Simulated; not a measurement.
# Cu2O3: one candidate structure

Aim: relax Cu2O3 from this start, A-type sesquioxide type (P-3m1, No. 164), and see where it ends.

Computed with an electronic-structure code (DFT PBE, scalar-relativistic, plane waves, PAW, unless a step's input says otherwise).

**1. The starting structure**

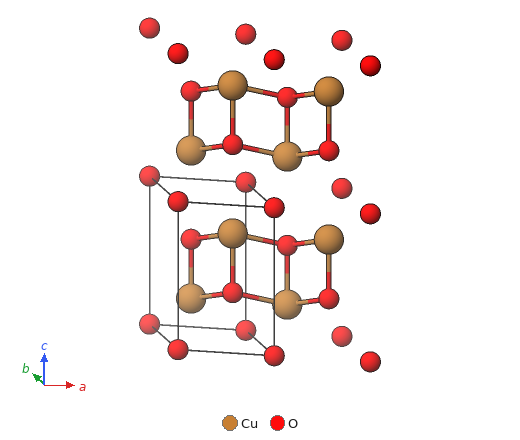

The starting structure, seen slightly off an axis (copper orange, oxygen red). 2×1×2 cells are drawn. Atoms on the faces are drawn again on the opposite ones.

As a file:

```
CELL_PARAMETERS angstrom
3.67194 0.00000 0.00000
-1.83597 3.17999 0.00000
0.00000 0.00000 5.71294
ATOMIC_POSITIONS crystal
Cu 0.33333 0.66667 0.24500
Cu 0.66667 0.33333 0.75500
O 0.00000 0.00000 0.00000
O 0.33333 0.66667 0.64500
O 0.66667 0.33333 0.35500
```

**2. Probe: one point at the start**

The input, input.yaml:

```yaml
crystal:
  lattice:
    - [3.6719388924, 0.0, 0.0]
    - [-1.8359694462, 3.179992362, 0.0]
    - [0.0, 0.0, 5.7129404595]
  atoms:
    - { symbol: Cu, position: [0.3333333333, 0.6666666667, 0.245], spin: 1.0 }
    - { symbol: Cu, position: [0.6666666667, 0.3333333333, 0.755], spin: 1.0 }
    - { symbol: O, position: [0.0, 0.0, 0.0] }
    - { symbol: O, position: [0.3333333333, 0.6666666667, 0.645] }
    - { symbol: O, position: [0.6666666667, 0.3333333333, 0.355] }
basis:
  ecutwfc: 420
kpoints:
  mp_grid: { grid: [6, 6, 4] }
hamiltonian:
  xc: pbe
scf:
  occupations: { method: gaussian, width: 0.1 }
  lower_state_search: "off"
output:
  forces: true
  stress: true
  eigenvalues: true
  populations: true
magnetization:
  spin_polarized: true
```

Command:

```console
> dft run input.yaml --threads 1 --pin off --max-ram 2560MiB --backend cpu --events-out ev --progress --plain --runs-dir out
```

The log of the run, shortened:

```text
Warning: RAYON_NUM_THREADS=1 ignored (pool sized by the plan → 1); use --threads N
[...]
Pseudopotentials: kind: paw
Pseudopotential: Cu, paw, valence charge 19, recommended cutoff 420 eV (normal), Cu.paw
Pseudopotential: O, paw, valence charge 6, recommended cutoff 420 eV (normal), O.paw
Functional definition: PBE
[...]
Crystal: 5 atoms, lattice volume = 66.709 Å³
Basis set: ecut = 420 eV, 1303 PW (Γ), exchange–correlation on 50×50×80 points (8 copies of the dense FFT grid, shifted against one another)
Bands: 35, of which v1, the nominal top of the filled ones, is band 28 counted from 1 (27 counted from 0)
Symmetry: 12 space group operations
Space group: P-3m1 (ITA 164), of the structure as read, at distance tolerance 4.1e-5 Å
[...]
  atom   1  Cu     0.00000000    -0.00000000     0.59425278
  atom   2  Cu    -0.00000000     0.00000000    -0.59425278
  atom   3  O     -0.00000000     0.00000000     0.00000000
  atom   4  O      0.00000000     0.00000000     0.45569010
  atom   5  O     -0.00000000    -0.00000000    -0.45569010
[...]
--- Stress (GPa, compression-positive) ---
      -24.844211       0.000000      -0.000000
        0.000000     -24.844211      -0.000000
       -0.000000       0.000000     -17.156045
  P = ⅓ Tr σ = -22.2815 GPa (-222.815 kbar)
--- Band table (eV; the first three rows and the last of 48) ---
[...]
--- Löwdin populations: 5 sites ---
  site symbol       q [e]    m [muB]
     0     Cu     17.8825     0.5414
     1     Cu     17.8825     0.5414
     2      O      6.6834     0.9566
     3      O      6.6464     0.9924
     4      O      6.6464     0.9924
  spilling = 0.004622 (of n_electrons = 56.000000)
```

Run time: 17 s. Hardware: 1 thread of Arm Neoverse V1, shared host; peak memory 0.38 GiB.

By site:

```
atom  moment in the atom's sphere (μB)  Löwdin electrons
 Cu1                              0.67             17.88
 Cu2                              0.67             17.88
  O3                              0.91              6.68
  O4                              0.88              6.65
  O5                              0.88              6.65
```

The Löwdin counts miss 0.26 of the 56 electrons, which the atomic orbitals do not span, so they are no charges.

The probe gives pressure -22.3 GPa, largest force 0.59 eV/Å, gap on this mesh none (metal). With stress or forces this large, a rough relaxation on a coarse mesh goes ahead of the careful one.

(Continued in part 2 of 4.)
